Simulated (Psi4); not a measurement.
# Excited-state calculation, with input and output: GeH4

GeH4, computed with TDDFT (SVWN-RPA)/3-21G, RKS (Psi4 1.11).

The geometry was optimised with SVWN-RPA/3-21G.

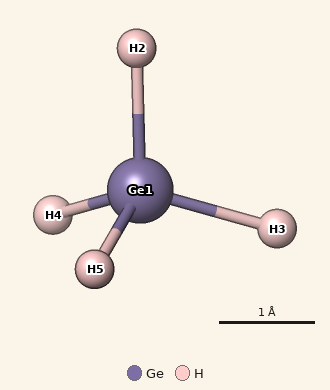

The input geometry (ball-and-stick view, seen at an oblique angle; atoms are numbered from 1 in the order of the input). Sticks mark near contacts.

### The input (job.in)
```python
memory 1.6 GB

molecule mol {
  0 1
  Ge     0.00018519     0.00018708     0.00000000
  H      2.17473273    -1.43234815     1.28907101
  H     -2.34639734    -0.05675414     1.71260398
  H     -0.62346033    -1.26718798    -2.53916074
  H      0.79518353     2.75637153    -0.46232150
  units bohr
}

set basis 3-21G
set save_jk true

from psi4.driver.procrouting.response.scf_response import tdscf_excitations
E, wfn = energy("svwn", return_wfn=True)
states = tdscf_excitations(wfn, states=4, tda=False)
```

Run on 1 thread of Intel Xeon (Granite Rapids), 12 GiB of memory available, shared host.

Launched with:
```bash
psi4 -n 1 job.in job.out
```

### What the program printed
```
Psi4 1.11 release

   => Loading Basis Set <=

    Name: 3-21G
    Role: ORBITAL
    Keyword: BASIS

         ---------------------------------------------------------
                                   SCF
                              RKS Reference
                        1 Threads,   1525 MiB Core
         ---------------------------------------------------------

  ==> Geometry <==

    Molecular point group: c1
    Full point group: C1

    Geometry (in Bohr), charge = 0, multiplicity = 1:

       Center              X                  Y                   Z               Mass
    ------------   -----------------  -----------------  -----------------  -----------------
         GE           0.000008819579     0.000008624226    -0.000002492009    73.921177761000
         H            2.174556359579    -1.432526605774     1.289068517991     1.007825032230
         H           -2.346573710421    -0.056932595774     1.712601487991     1.007825032230
         H           -0.623636700421    -1.267366435774    -2.539163232009     1.007825032230
         H            0.795007159579     2.756193074226    -0.462323992009     1.007825032230

  Running in c1 symmetry.

  Rotational constants: A =      2.65337  B =      2.65315  C =      2.65305 [cm^-1]
  Rotational constants: A =  79546.18030  B =  79539.38201  C =  79536.50994 [MHz]
  Nuclear repulsion =   45.317396438012679

  Charge       = 0
  Multiplicity = 1
  Electrons    = 36
  Nalpha       = 18
  Nbeta        = 18

  ==> Algorithm <==

  SCF Algorithm Type is DF.
  DIIS enabled.
  MOM disabled.
  Fractional occupation disabled.
  Guess Type is SAD.
  Energy threshold   = 1.00e-06
  Density threshold  = 1.00e-06
  Integral threshold = 1.00e-12

  ==> Primary Basis <==

  Basis Set: 3-21G
    Blend: 3-21G
    Number of shells: 18
    Number of basis functions: 31
    Number of Cartesian functions: 31
    Spherical Harmonics?: false
    Max angular momentum: 2

  ==> DFT Potential <==

   => LibXC <=

    Version 7.1.2

   => Composite Functional: SVWN <=

    Slater exchange
    Vosko, Wilk & Nusair (VWN5_RPA)

    Deriv               =              1
    GGA                 =          FALSE
    Meta                =          FALSE

    Exchange Hybrid     =          FALSE
    MP2 Hybrid          =          FALSE

   => Exchange Functionals <=

    1.0000         XC_LDA_X

   => Correlation Functionals <=

    1.0000   XC_LDA_C_VWN_RPA

   => LibXC Density Thresholds  <==

    XC_LDA_C_VWN_RPA:  1.00E-15
    XC_LDA_X:  1.00E-15

   => Molecular Quadrature <=

    Radial Scheme          =       TREUTLER
    Pruning Scheme         =           NONE
    Nuclear Scheme         =       TREUTLER

    Blocking Scheme        =         OCTREE
    BS radius alpha        =              1
    Pruning alpha          =              1
    Radial Points          =             75
    Spherical Points       =            302
    Total Points           =         109056
    Total Blocks           =            871
    Max Points             =            256
    Max Functions          =             31
    Weights Tolerance      =       1.00E-15

   => Loading Basis Set <=

    Name: (3-21G AUX)
    Role: JKFIT
    Keyword: DF_BASIS_SCF

  ==> Integral Setup <==

  DFHelper Memory: AOs need 0.005 GiB; user supplied 1.097 GiB.
  SCF_SUBTYPE=INCORE selected. In-core MEM_DF algorithm will be used.
  Using in-core AOs.

  ==> MemDFJK: Density-Fitted J/K Matrices <==

    J tasked:                   Yes
    K tasked:                    No
    wK tasked:                   No
    Memory [MiB]:              1123
    Algorithm:                 Core
    Schwarz Cutoff:           1E-12
    Mask sparsity (%):       0.0000
    Fitting Condition:        1E-10

   => Auxiliary Basis Set <=

  Basis Set: (3-21G AUX)
    Blend: DEF2-UNIVERSAL-JKFIT
    Number of shells: 84
    Number of basis functions: 451
    Number of Cartesian functions: 451
    Spherical Harmonics?: false
    Max angular momentum: 5

  Cached 100.0% of DFT collocation blocks in 0.020 [GiB].

  Minimum eigenvalue in the overlap matrix is 1.3117213702E-02.
  Reciprocal condition number of the overlap matrix is 3.3437379439E-03.
    Using symmetric orthogonalization.

  ==> Pre-Iterations <==

  SCF Guess: Superposition of Atomic Densities via on-the-fly atomic UHF (no occupation information).

   -------------------------
    Irrep   Nso     Nmo
   -------------------------
     A         31      31
   -------------------------
    Total      31      31
   -------------------------

  ==> Iterations <==

                           Total Energy        Delta E     RMS |[F,P]|

   @DF-RKS iter SAD: -2063.72124395099854   -2.06372e+03   0.00000e+00
   @DF-RKS iter   1: -2066.21788116255721   -2.49664e+00   3.45201e-02 DIIS/ADIIS
   @DF-RKS iter   2: -2066.37765925533131   -1.59778e-01   2.73319e-02 DIIS/ADIIS
   @DF-RKS iter   3: -2066.86229788735182   -4.84639e-01   2.15169e-03 DIIS/ADIIS
   @DF-RKS iter   4: -2066.86541055452608   -3.11267e-03   1.41332e-04 DIIS/ADIIS
   @DF-RKS iter   5: -2066.86542803279008   -1.74783e-05   2.11459e-05 DIIS
   @DF-RKS iter   6: -2066.86542840006314   -3.67273e-07   1.03467e-06 DIIS
   @DF-RKS iter   7: -2066.86542840098673   -9.23592e-10   4.64037e-08 DIIS
  Energy and wave function converged.

  ==> Post-Iterations <==

   Electrons on quadrature grid:
      Ntotal   =   36.0000012110 ; deviation = 1.211e-06

    Orbital Energies [Eh]
    ---------------------

    Doubly Occupied:

       1A   -393.689435     2A    -48.823361     3A    -43.373912
       4A    -43.373911     5A    -43.373911     6A     -5.861586
       7A     -4.070519     8A     -4.070519     9A     -4.070518
      10A     -0.962546    11A     -0.962546    12A     -0.962546
      13A     -0.954147    14A     -0.954147    15A     -0.530116
      16A     -0.323012    17A     -0.322992    18A     -0.322982

    Virtual:

      19A      0.023901    20A      0.023912    21A      0.023937
      22A      0.057669    23A      0.219428    24A      0.220708
      25A      0.220715    26A      0.220718    27A      1.023690
      28A      1.023697    29A      1.023698    30A      1.027968
      31A      7.932533

    Final Occupation by Irrep:
              A
    DOCC [    18 ]
    NA   [    18 ]
    NB   [    18 ]

  @DF-RKS Final Energy: -2066.86542840098673

   => Energetics <=

    Nuclear Repulsion Energy =             45.3173964380126790
    One-Electron Energy =               -2977.4373330247995000
    Two-Electron Energy =                 943.2229134891584863
    DFT Exchange-Correlation Energy =     -77.9684053033585798
    Empirical Dispersion Energy =           0.0000000000000000
    VV10 Nonlocal Energy =                  0.0000000000000000
    Total Energy =                      -2066.8654284009867297

Computation Completed

Properties will be evaluated at   0.000000,   0.000000,   0.000000 [a0]

Properties computed using the SCF density matrix

 Multipole Moments:

 ------------------------------------------------------------------------------------
     Multipole            Electronic (a.u.)      Nuclear  (a.u.)        Total (a.u.)
 ------------------------------------------------------------------------------------

 L = 1.  Multiply by 2.5417464519 to convert [e a0] to [Debye]
 Dipole X            :          0.0004782           -0.0003647            0.0001135
 Dipole Y            :          0.0004618           -0.0003566            0.0001052
 Dipole Z            :         -0.0001354            0.0001030           -0.0000323
 Magnitude           :                                                    0.0001581

 ------------------------------------------------------------------------------------

	total time  =          1 seconds =       0.02 minutes

******************************************************************************************
**********                               WARNING                                **********
**********       The names of excited state variables changed between 1.5       **********
**********     and 1.6. For a quick solution, remove the symmetry specifier     **********
**********   from the variable name. For full details, see 'Notes on Psivars'   **********
**********                        in the documentation.                         **********
******************************************************************************************

         ---------------------------------------------------------
                         TDSCF excitation energies
         ---------------------------------------------------------

  ==> Options <==

     Residual threshold  : 1.0000e-04
     Initial guess       : denominators
     Reference           : RHF
     Solver type         : RPA (Hamiltonian)

  ==> Requested Excitations <==

      4 singlet states with A symmetry

  ==> Seeking the lowest 4 singlet states with A symmetry

                        Generalized Hamiltonian Solver

  ==> Options <==

    Max number of iterations        = 60
    Eigenvector tolerance           = 1.0000e-04
    Max number of expansion vectors = 800

  => Iterations <=
                              Max[D[value]]     Max[|R|]   # vectors
  HamiltonianSolver iter   1:   3.59367e-01  2.00444e-02     16
  HamiltonianSolver iter   2:   2.60645e-04  1.02805e-02     20
  HamiltonianSolver iter   3:   8.66672e-06  3.32005e-03     28
  HamiltonianSolver iter   4:   1.21064e-06  3.56073e-03     36
  HamiltonianSolver iter   5:   4.63350e-06  3.24538e-03     38
  HamiltonianSolver iter   6:   4.13109e-07  1.48737e-03     40
  HamiltonianSolver iter   7:   1.03859e-07  3.03082e-04     42
  HamiltonianSolver iter   8:   5.43195e-09  7.58251e-05     44      Converged

******************************************************************************************
**********                               WARNING                                **********
**********  Length-gauge rotatory strengths are **NOT** gauge-origin invariant  **********
******************************************************************************************

                                    Excitation Energy         Total Energy        Oscillator Strength             Rotatory Strength
     #   Sym: GS->ES (Trans)        au              eV              au          au (length)    au (velocity)    au (length)    au (velocity)
    ---- -------------------- --------------- --------------- --------------- --------------- --------------- --------------- ---------------
     1        A->A (1 A)       0.34981         9.51892        -2066.51561      0.0000          0.0000         -0.0000         -0.0000
     2        A->A (1 A)       0.34984         9.51953        -2066.51559      0.0000          0.0000          0.0000          0.0000
     3        A->A (1 A)       0.34985         9.51984        -2066.51558      0.0000          0.0000         -0.0000         -0.0000
     4        A->A (1 A)       0.35909         9.77139        -2066.50634      0.0000          0.0000          0.0000          0.0000

Contributing excitations and de-excitations
Only contributions with abs(coeff) > 1.00e-01 will be printed:

Excited State    1 (1 A):   0.34981 au   130.25 nm f = 0.0000
  Sums of squares: Xssq =  1.000019e+00; Yssq =  1.855762e-05; Xssq - Yssq =  1.000000e+00
     17a  ->  19a    -0.706896 (49.970%)
     18a  ->  20a     0.707046 (49.991%)

Excited State    2 (1 A):   0.34984 au   130.24 nm f = 0.0000
  Sums of squares: Xssq =  1.000019e+00; Yssq =  1.856143e-05; Xssq - Yssq =  1.000000e+00
     16a  ->  19a     0.706854 (49.964%)
     18a  ->  21a    -0.706530 (49.919%)

Excited State    3 (1 A):   0.34985 au   130.24 nm f = 0.0000
  Sums of squares: Xssq =  1.000019e+00; Yssq =  1.856545e-05; Xssq - Yssq =  1.000000e+00
     16a  ->  20a     0.706968 (49.980%)
     17a  ->  21a    -0.706993 (49.984%)

Excited State    4 (1 A):   0.35909 au   126.88 nm f = 0.0000
  Sums of squares: Xssq =  1.000374e+00; Yssq =  3.738324e-04; Xssq - Yssq =  1.000000e+00
     16a  ->  19a    -0.194717 ( 3.791%)
     16a  ->  20a     0.439928 (19.354%)
     17a  ->  19a     0.442048 (19.541%)
     17a  ->  20a     0.330714 (10.937%)
     17a  ->  21a     0.427750 (18.297%)
     18a  ->  19a    -0.230881 ( 5.331%)
     18a  ->  20a     0.428977 (18.402%)
     18a  ->  21a    -0.179986 ( 3.240%)

******************************************************************************************
**********                               WARNING                                **********
**********       The names of excited state variables changed between 1.5       **********
**********     and 1.6. For a quick solution, remove the symmetry specifier     **********
**********   from the variable name. For full details, see 'Notes on Psivars'   **********
**********                        in the documentation.                         **********
******************************************************************************************

    Psi4 run time: 0:00:02.09
```

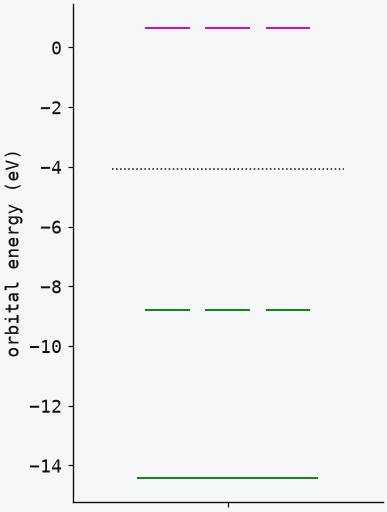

Orbital energies near the frontier; the dotted line parts filled from empty levels, and levels within 0.02 eV of each other stand side by side. Highest filled −8.79 eV, lowest empty 0.65 eV, 9.44 eV apart.

### Summary

- outcome: converged
- total energy: −2066.865428 hartree
- basis functions: 31
- HOMO: −8.79 eV
- LUMO: 0.65 eV
- dipole moment: 0.00 D
- lowest excitation: 9.52 eV
- wall time: 3 s
- peak memory: 0.23 GiB
